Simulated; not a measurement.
# SiC5N8: the cell at several levels of theory

Cell and atoms of SiC5N8 (beta-nitride host) are relaxed in turn with PBE and r2SCAN. This is a trial cell built on a prototype, not taken from a measured structure, and it needn't be the compound's ground state.

Code: an electronic-structure code. PAW datasets, plane waves, zero pressure. Note: simulated data, non-magnetic, for a generated structure that need not be the stable one.

### 1 Starting point

This is the cell as the run starts from it, not yet at rest; its lengths are not the crystal's.

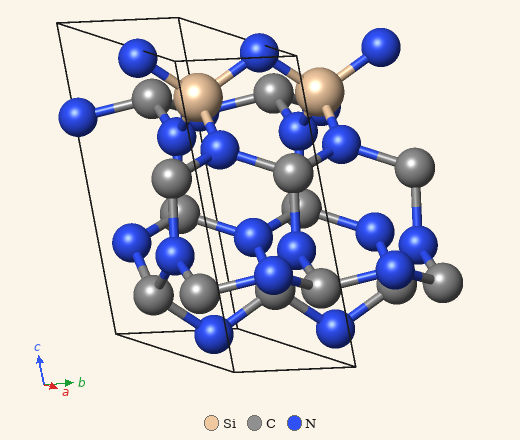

The structure, slightly off an axis: silicon light orange, carbon grey, nitrogen blue. 1×2×1 cells are drawn.

Coordinates:

```cif
data_structure
_symmetry_space_group_name_H-M 'Pm'
_symmetry_Int_Tables_number 6
_cell_length_a 6.9996
_cell_length_b 2.6741
_cell_length_c 6.9996
_cell_angle_alpha 90.000
_cell_angle_beta 120.000
_cell_angle_gamma 90.000
_cell_volume 113.46
loop_
_atom_site_label
_atom_site_type_symbol
_atom_site_symmetry_multiplicity
_atom_site_Wyckoff_symbol
_atom_site_fract_x
_atom_site_fract_y
_atom_site_fract_z
_atom_site_occupancy
Si1 Si 1 b 0.59386 0.50000 0.82495 1
C1 C 1 a 0.82495 0.00000 0.23108 1
C2 C 1 a 0.76892 0.00000 0.59386 1
C3 C 1 b 0.23108 0.50000 0.40614 1
C4 C 1 b 0.17505 0.50000 0.76892 1
C5 C 1 a 0.40614 0.00000 0.17505 1
N1 N 1 b 0.33333 0.50000 0.66667 1
N2 N 1 a 0.66667 0.00000 0.33333 1
N3 N 1 b 0.70066 0.50000 0.66985 1
N4 N 1 a 0.66985 0.00000 0.96919 1
N5 N 1 a 0.03081 0.00000 0.70066 1
N6 N 1 b 0.96919 0.50000 0.29934 1
N7 N 1 a 0.29934 0.00000 0.33015 1
N8 N 1 b 0.33015 0.50000 0.03081 1
```

### 2 Relaxing with PBE

Input file input.yaml:

```yaml
crystal:
  lattice:
    - [6.99963749, 0.0, 0.0]
    - [0.0, 2.6741037, 0.0]
    - [-3.49981875, 0.0, 6.06186389]
  atoms:
    - { symbol: Si, position: [0.59386372, 0.5, 0.82494615] }
    - { symbol: C, position: [0.82494615, 0.0, 0.23108243] }
    - { symbol: C, position: [0.76891757, 0.0, 0.59386372] }
    - { symbol: C, position: [0.23108243, 0.5, 0.40613628] }
    - { symbol: C, position: [0.17505385, 0.5, 0.76891757] }
    - { symbol: C, position: [0.40613628, 0.0, 0.17505385] }
    - { symbol: "N", position: [0.33333334, 0.5, 0.66666667] }
    - { symbol: "N", position: [0.66666666, 0.0, 0.33333333] }
    - { symbol: "N", position: [0.70065891, 0.5, 0.6698534] }
    - { symbol: "N", position: [0.6698534, 0.0, 0.96919449] }
    - { symbol: "N", position: [0.03080551, 0.0, 0.70065891] }
    - { symbol: "N", position: [0.96919449, 0.5, 0.29934109] }
    - { symbol: "N", position: [0.29934109, 0.0, 0.3301466] }
    - { symbol: "N", position: [0.3301466, 0.5, 0.03080551] }
kpoints:
  mp_grid: { grid: [4, 8, 4] }
hamiltonian:
  xc: pbe
scf:
  occupations: { method: fermi_dirac, width: 0.02 }
relax:
  f_tol: 0.005
  cell: {}
```

Standard output:

```text
Engine: dft, x86_64-unknown-linux-gnu
Pseudopotentials: kind: paw
Pseudopotential: Si, paw, valence charge 4, recommended cutoff 420 eV (normal), Si.paw
Pseudopotential: C, paw, valence charge 4, recommended cutoff 420 eV (normal), C.paw
Pseudopotential: N, paw, valence charge 5, recommended cutoff 420 eV (normal), N.paw
Functional definition: PBE
  parameter kappa = 0.804
  parameter beta = 0.06672455060314922
  exchange = pbe_x(kappa = kappa, mu = beta*pi^2/3)
  correlation = pbe_c(beta = beta)
Crystal: 14 atoms, lattice volume = 113.464 Å³
Basis set: ecut = 420 eV, 2235 PW (Γ), exchange–correlation on 96×36×96 points (8 copies of the dense FFT grid, shifted against one another)
Bands: 46, of which v1, the nominal top of the filled ones, is band 32 counted from 1 (31 counted from 0)
Symmetry: 2 space group operations
Space group: Pm (ITA 6), of the structure as read, at distance tolerance 4.8e-5 Å
k-points: 50 of 128 (time reversal used)
Non-local potential: Si, projectors of the file, l = 0: 2, l = 1: 2, l = 2: 2
Non-local potential: C, projectors of the file, l = 0: 2, l = 1: 2, l = 2: 1
Non-local potential: N, projectors of the file, l = 0: 2, l = 1: 2, l = 2: 1
PAW form: soft (Blöchl's): semilocal exchange-correlation on the pseudo side does not see the compensation charge
PAW one-centre angular grid: Si, 110 points (default); XC on 64 Gauss nodes
PAW one-centre angular grid: C, 110 points (default); XC on 64 Gauss nodes
PAW one-centre angular grid: N, 110 points (default); XC on 64 Gauss nodes
Initial density: superposition of atomic densities (neutral atoms: chi_scale 0, normalization atom), corrected by the library's trained network
Initial wavefunctions: pseudopotential atomic-orbital guess
Functional: x = pbe(κ = 0.804, μ = 0.2195149727645171), c = pbe(β = 0.06672455060314922)
SCF iter   1: F=—  HF=-4951.459393 eV  |F-HF|=—  |Δ(HF+E_count)|=         —  Δρ=1.43e-2  dr2=1.96e-1  ethr=1.77e-3  ⟨swp⟩=6.7  Hψ=10244  notcnv=0  defer=40
preconditioner: auto → Resta (q_TF=auto, 2.480 Å⁻¹)  ε∞=4.7  [insulator: Δε(μ)=2.441 eV  Ē_g=14.489 eV  σ=0.020 eV  W_gap=1.00  n_scr=20 (ndim 8)  ℏωp=27.9 eV  f_vac=0.036  D(μ)=0.00/eV (n_scr^D=0)  ε∞_Penn≈4.7]
SCF iter   2: F=—  HF=-4951.416448 eV  |F-HF|=—  |Δ(HF+E_count)|=   4.29e-2  Δρ=5.99e-3  dr2=1.79e-2  ethr=3.06e-4  ⟨swp⟩=2.7  Hψ=4127  notcnv=0  defer=375
SCF iter   3: F=—  HF=-4951.413588 eV  |F-HF|=—  |Δ(HF+E_count)|=   2.86e-3  Δρ=2.73e-3  dr2=4.73e-3  ethr=2.79e-5  ⟨swp⟩=2.7  Hψ=3601  notcnv=0  defer=375
SCF iter   4: F=—  HF=-4951.412743 eV  |F-HF|=—  |Δ(HF+E_count)|=   8.45e-4  Δρ=3.49e-4  dr2=1.10e-4  ethr=7.38e-6  ⟨swp⟩=2.2  Hψ=3521  notcnv=0  defer=375
SCF iter   5: F=—  HF=-4951.412884 eV  |F-HF|=—  |Δ(HF+E_count)|=   1.41e-4  Δρ=1.72e-4  dr2=3.50e-5  ethr=1.72e-7  ⟨swp⟩=2.0  Hψ=3443  notcnv=0  defer=375
SCF iter   6: F=—  HF=-4951.412763 eV  |F-HF|=—  |Δ(HF+E_count)|=   1.21e-4  Δρ=4.55e-5  dr2=2.15e-6  ethr=5.47e-8  ⟨swp⟩=2.0  Hψ=3296  notcnv=0  defer=375
SCF iter   7: F=—  HF=-4951.412763 eV  |F-HF|=—  |Δ(HF+E_count)|=   6.93e-7  Δρ=1.33e-5  dr2=1.80e-7  ethr=3.36e-9  ⟨swp⟩=2.0  Hψ=3168  notcnv=0  defer=375
SCF iter   8: F=-4951.412764 eV  HF=-4951.412764 eV  |F-HF|=9.89e-9  |Δ(HF+E_count)|=   2.19e-7  Δρ=5.69e-6  dr2=3.85e-8  ethr=1.56e-10  ⟨swp⟩=4.4  Hψ=7336  notcnv=0
SCF 1 converged in 8 iterations: F = -4951.412764 eV  dr2 = 3.85e-8
relax step   1: F+E_penalty+E_count = -4951.41276363 eV  Δ(F+E_penalty+E_count) = +0.000e0 eV  max|allowed force component| = 7.927e0 eV/Å  Δτ_max = 0.0000 Å  P = -33.289 GPa  Ω = 113.464 Å³  (8 SCF iters, dr2 threshold 1.00e-7 eV, accepted)
[... from here on, the SCF cycles and remarks between the steps are left out ...]
relax step   2: F+E_penalty+E_count = -4955.00637291 eV  Δ(F+E_penalty+E_count) = -3.594e0 eV  max|allowed force component| = 4.856e0 eV/Å  Δτ_max = 0.1414 Å  P = -14.398 GPa  Ω = 102.433 Å³  energy of the carried Pulay correction = +7.009e-2 eV  (8 SCF iters, dr2 threshold 1.40e-6 eV, accepted)
relax step   3: F+E_penalty+E_count = -4955.81171697 eV  Δ(F+E_penalty+E_count) = -8.053e-1 eV  max|allowed force component| = 1.402e0 eV/Å  Δτ_max = 0.0904 Å  P = +11.811 GPa  Ω = 94.630 Å³  energy of the carried Pulay correction = +1.242e-1 eV  (8 SCF iters, dr2 threshold 1.40e-6 eV, accepted)
relax step   4: F+E_penalty+E_count = -4955.96128234 eV  Δ(F+E_penalty+E_count) = -1.496e-1 eV  max|allowed force component| = 6.371e-1 eV/Å  Δτ_max = 0.0864 Å  P = -0.717 GPa  Ω = 97.586 Å³  energy of the carried Pulay correction = +1.032e-1 eV  (7 SCF iters, dr2 threshold 1.40e-6 eV, accepted)
relax step   5: F+E_penalty+E_count = -4955.99407109 eV  Δ(F+E_penalty+E_count) = -3.279e-2 eV  max|allowed force component| = 3.620e-1 eV/Å  Δτ_max = 0.1187 Å  P = +0.411 GPa  Ω = 96.985 Å³  energy of the carried Pulay correction = +1.074e-1 eV  (7 SCF iters, dr2 threshold 1.40e-6 eV, accepted)
relax step   6: F+E_penalty+E_count = -4956.01065348 eV  Δ(F+E_penalty+E_count) = -1.658e-2 eV  max|allowed force component| = 1.969e-1 eV/Å  Δτ_max = 0.0683 Å  P = +0.340 GPa  Ω = 96.865 Å³  energy of the carried Pulay correction = +1.083e-1 eV  (6 SCF iters, dr2 threshold 1.40e-6 eV, accepted)
relax step   7: F+E_penalty+E_count = -4956.01472681 eV  Δ(F+E_penalty+E_count) = -4.073e-3 eV  max|allowed force component| = 5.507e-2 eV/Å  Δτ_max = 0.0202 Å  P = +0.074 GPa  Ω = 96.928 Å³  energy of the carried Pulay correction = +1.078e-1 eV  (5 SCF iters, dr2 threshold 1.40e-6 eV, accepted)
relax step   8: F+E_penalty+E_count = -4956.01500119 eV  Δ(F+E_penalty+E_count) = -2.744e-4 eV  max|allowed force component| = 1.751e-2 eV/Å  Δτ_max = 0.0051 Å  P = +0.000 GPa  Ω = 96.941 Å³  energy of the carried Pulay correction = +1.077e-1 eV  (5 SCF iters, dr2 threshold 1.90e-7 eV, accepted)
relax step   9: F+E_penalty+E_count = -4956.01504873 eV  Δ(F+E_penalty+E_count) = -4.753e-5 eV  max|allowed force component| = 4.869e-3 eV/Å  Δτ_max = 0.0015 Å  P = -0.006 GPa  Ω = 96.938 Å³  energy of the carried Pulay correction = +1.078e-1 eV  (5 SCF iters, dr2 threshold 1.92e-8 eV, accepted)
relax step  10: F+E_penalty+E_count = -4955.96928928 eV  Δ(F+E_penalty+E_count) = +4.576e-2 eV  max|allowed force component| = 5.614e-3 eV/Å  Δτ_max = 0.0000 Å  P = -1.019 GPa  Ω = 96.938 Å³  stress off target by 1.07e0 GPa  SCF on the basis re-selected at this cell (its energy is not comparable with the rows above)  (7 SCF iters)
relax step  11: F+E_penalty+E_count = -4955.97142580 eV  Δ(F+E_penalty+E_count) = -2.137e-3 eV  max|allowed force component| = 2.052e-2 eV/Å  Δτ_max = 0.0052 Å  P = -0.348 GPa  Ω = 96.730 Å³  energy of the carried Pulay correction = +1.291e-3 eV  (4 SCF iters, dr2 threshold 1.40e-6 eV, accepted)
relax step  12: F+E_penalty+E_count = -4955.97220363 eV  Δ(F+E_penalty+E_count) = -7.778e-4 eV  max|allowed force component| = 1.126e-2 eV/Å  Δτ_max = 0.0020 Å  P = +0.008 GPa  Ω = 96.627 Å³  energy of the carried Pulay correction = +1.929e-3 eV  (4 SCF iters, dr2 threshold 7.86e-7 eV, accepted)
relax step  13: F+E_penalty+E_count = -4955.97219344 eV  Δ(F+E_penalty+E_count) = +1.019e-5 eV  max|allowed force component| = 6.524e-3 eV/Å  Δτ_max = 0.0006 Å  P = -0.005 GPa  Ω = 96.630 Å³  energy of the carried Pulay correction = +1.909e-3 eV  (4 SCF iters, dr2 threshold 7.92e-9 eV, accepted)
relax step  14: F+E_penalty+E_count = -4955.97219553 eV  Δ(F+E_penalty+E_count) = -2.087e-6 eV  max|allowed force component| = 1.280e-3 eV/Å  Δτ_max = 0.0003 Å  P = +0.000 GPa  Ω = 96.630 Å³  energy of the carried Pulay correction = +1.910e-3 eV  (4 SCF iters, dr2 threshold 2.66e-9 eV, accepted)
relax step  15: F+E_penalty+E_count = -4955.97004343 eV  Δ(F+E_penalty+E_count) = +2.152e-3 eV  max|allowed force component| = 1.446e-3 eV/Å  Δτ_max = 0.0000 Å  P = -0.024 GPa  Ω = 96.630 Å³  stress off target by 2.66e-2 GPa  SCF on the basis re-selected at this cell (its energy is not comparable with the rows above)  (5 SCF iters)
basis re-selected at this cell: Δ(F+E_penalty+E_count) = +2.152e-3 eV, ΔP = -0.024 GPa vs the last step (what re-selecting the basis moved, of the pressure what is left beyond the Pulay correction that the steps carried, after the strain that the cell walked since its last selection, with what the two solves' SCF thresholds leave and, on support functions, any second-order correction that the steps lacked; it is no measure of the basis error at this ecutwfc). This SCF's stress stands 2.66e-2 GPa from its target on what of the cell is left free (relax.cell.stress_tol is 5.00e-2 GPa) and its largest allowed force component is 1.45e-3 eV/Å (relax.f_tol is 5.00e-3 eV/Å): within both
SCF converged after 5 iterations
Free energy (F): -4955.970043 eV
Harris-Foulkes:  -4955.970043 eV  (|F-HF|=9.09e-12)
Internal energy: -4955.970043 eV  (E = F + TS)
E sigma→0 (E₀):  -4955.970043 eV
Fermi energy:    12.896588 eV
--- Per-component energies (eV) ---
  E_band       = 84.721368
  E_kinetic    = 1565.405459
  E_local      = -2148.409125  (includes V_loc(G=0)·N_el)
  E_nonlocal   = 518.879109
  E_hartree    = 648.048171
  E_xc         = -775.742695
  E_vxc        = -955.899097  (∫ρ·V_xc dr)
  E_paw        = -2029.913542  (= ΣΔE_a)
  E_vpaw       = -191.351940  (= ΣTr[D̂ρ^β])
  E_aug_tail   = 0.000886  (compensation charges beyond the density's cutoff)
  E_ewald      = -2734.238305
  E_smearing   = -0.000000  (= −TS)
  E_closure    = -0.000000  (closes the sum)
  Σ components = -4955.970043   (vs F -4955.970043, Δ=0.00e0)
--- Forces (eV/Å), atoms counted from 1 ---
  atom   1  Si     0.00059852     0.00000000    -0.00089401
  atom   2  C     -0.00144612     0.00000000    -0.00037020
  atom   3  C     -0.00033861     0.00000000    -0.00009719
  atom   4  C      0.00029578     0.00000000     0.00048535
  atom   5  C     -0.00036229     0.00000000     0.00002785
  atom   6  C      0.00000958     0.00000000     0.00057337
  atom   7  N      0.00008097     0.00000000     0.00016009
  atom   8  N      0.00014048     0.00000000    -0.00021155
  atom   9  N     -0.00076994     0.00000000     0.00012777
  atom  10  N      0.00029692     0.00000000     0.00034419
  atom  11  N      0.00074318     0.00000000     0.00006313
  atom  12  N      0.00022294     0.00000000     0.00006121
  atom  13  N      0.00043367     0.00000000    -0.00059563
  atom  14  N      0.00009242     0.00000000     0.00032036
  max |Σ_I F_I| component: 5.26e-6 eV/Å
--- Stress (GPa, compression-positive) ---
       -0.026560       0.000000       0.000689
        0.000000      -0.026235       0.000000
        0.000669       0.000000      -0.018883
  P = ⅓ Tr σ = -0.0239 GPa (-0.239 kbar)
--- Band table (eV; the first three rows and the last of 50) ---
  k-point 0: bands = ["-12.1510", "-10.3227", "-9.8481", "-9.2902", "-8.7752", "-7.4555", "-6.2045", "-5.1808", "-1.3454", "-0.7934", "-0.4530", "0.1039", "0.3223", "2.0082", "2.4877", "3.1781", "4.0049", "4.0434", "4.5639", "4.6531", "5.1592", "5.3058", "5.7938", "6.4873", "8.7472", "9.5140", "9.5891", "9.7553", "10.0470", "10.7228", "11.1269", "11.5188", "14.4661", "14.6871", "15.2213", "15.3013", "15.9281", "16.3774", "17.5862", "17.6719", "17.7386", "18.1661", "18.6123", "18.7413", "19.4407", "19.7058"]
[... 3 lines left out ...]
--- Relaxed structure (13 steps of the walk, 13 accepted, 2 SCFs on fresh bases) ---
  F+E_penalty+E_count = -4955.97004343 eV   max|allowed force component| = 1.446e-3 eV/Å   (the final SCF, on the basis selected at the relaxed cell)
  cell:  # Å, volume = 96.6298 Å³
    - [6.586524206866377, 1.2253127132793354e-17, 0.05518317878937145]
    - [4.681118507806193e-18, 2.503729916962786, -1.97737226848735e-17]
    - [-3.245472073394636, -5.0951158640145734e-17, 5.832400270934144]
  atoms:
    - { symbol: Si, position: [0.6004885020722311, 0.5, 0.8302211701330908] }
    - { symbol: C, position: [0.8305668829719445, 5.747373911651773e-18, 0.24250072583867546] }
    - { symbol: C, position: [0.7712715569170059, -9.221520518988634e-18, 0.5755433442968004] }
    - { symbol: C, position: [0.21593768557768256, 0.5, 0.40151548118702457] }
    - { symbol: C, position: [0.16477616167231784, 0.5, 0.7662159033302361] }
    - { symbol: C, position: [0.40361912818600465, 2.989579165503586e-19, 0.1756477890732115] }
    - { symbol: N, position: [0.31256390128542005, 0.5, 0.6557775854852844] }
    - { symbol: N, position: [0.6645047628297754, -4.048953248335022e-18, 0.32528928297310866] }
    - { symbol: N, position: [0.6977010770962869, 0.5, 0.6376823013094473] }
    - { symbol: N, position: [0.7192357464439705, 1.7722237320980922e-17, 1.0044032221557297] }
    - { symbol: N, position: [0.02615913383612195, 5.741148735983307e-18, 0.7120648382950766] }
    - { symbol: N, position: [0.9705490940073167, 0.5, 0.3241288455432403] }
    - { symbol: N, position: [0.28373444145129756, -5.144745624323904e-18, 0.31992554453079375] }
    - { symbol: N, position: [0.3388919256526247, 0.5, 0.029083965848281212] }
```

Run time: 34 s. Hardware: 1 × NVIDIA H100 80GB HBM3 with 2 threads of AMD EPYC 7R13 (Zen 3), shared host; peak host memory 1.3 GiB.

The steps:

| step | energy change (meV/atom) | largest force (eV/Å) | pressure (GPa) | volume (Å³/atom) |
| --- | --- | --- | --- | --- |
| 1 | 0.0 | 7.9269 | -33.29 | 8.105 |
| 2 | -256.7 | 4.8555 | -14.40 | 7.317 |
| 3 | -314.2 | 1.4017 | 11.81 | 6.759 |
| 4 | -324.9 | 0.6371 | -0.72 | 6.970 |
| 5 | -327.2 | 0.3620 | 0.41 | 6.928 |
| 6 | -328.4 | 0.1969 | 0.34 | 6.919 |
| 7 | -328.7 | 0.0551 | 0.07 | 6.923 |
| 8 | -328.7 | 0.0175 | 0.00 | 6.924 |
| 9 | -328.7 | 0.0049 | -0.01 | 6.924 |
| 10 | -325.5 | 0.0056 | -1.02 | 6.924 |
| 11 | -325.6 | 0.0205 | -0.35 | 6.909 |
| 12 | -325.7 | 0.0113 | 0.01 | 6.902 |
| 13 | -325.7 | 0.0065 | 0.00 | 6.902 |
| 14 | -325.7 | 0.0013 | 0.00 | 6.902 |
| 15 | -325.5 | 0.0014 | -0.02 | 6.902 |

Steps 10, 15 solve the same cell on a plane-wave basis chosen anew, so the energy can jump there without a move.

The table lists every geometry solved, with passes on a fresh basis, whose energies don't compare exactly with the rows above.

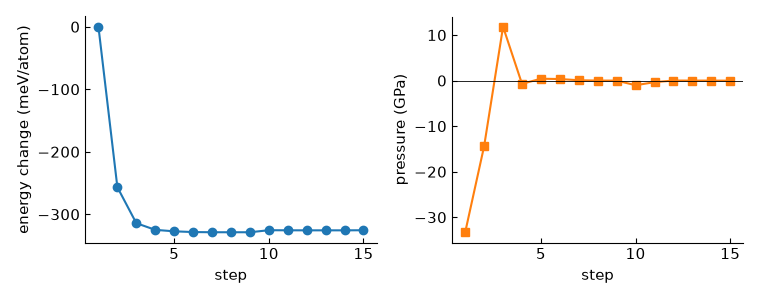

Energy (left) and pressure (right) by step.

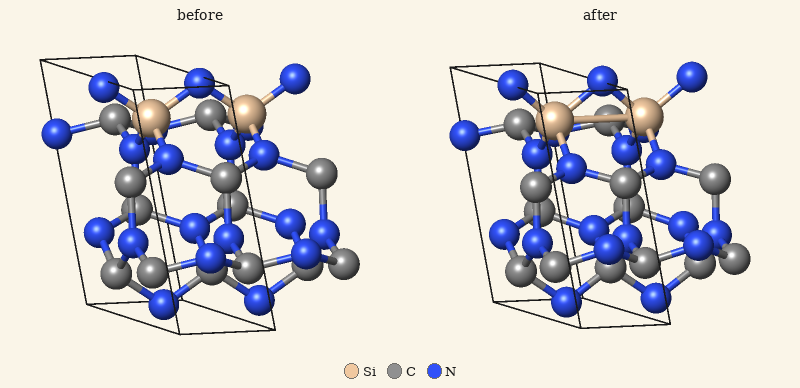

Before and after, at one scale.

```
                        before    after    change
                a (Å)    7.000    6.587   -5.90 %
                b (Å)    2.674    2.504   -6.37 %
                c (Å)    7.000    6.675   -4.64 %
                β (°)  120.000  118.614   -1.16 %
     volume (Å³/atom)    8.105    6.902  -14.84 %
shortest distance (Å)    1.591    1.395  -12.32 %
          space group       Pm       Pm      same
```

[end of part 1 of 2]
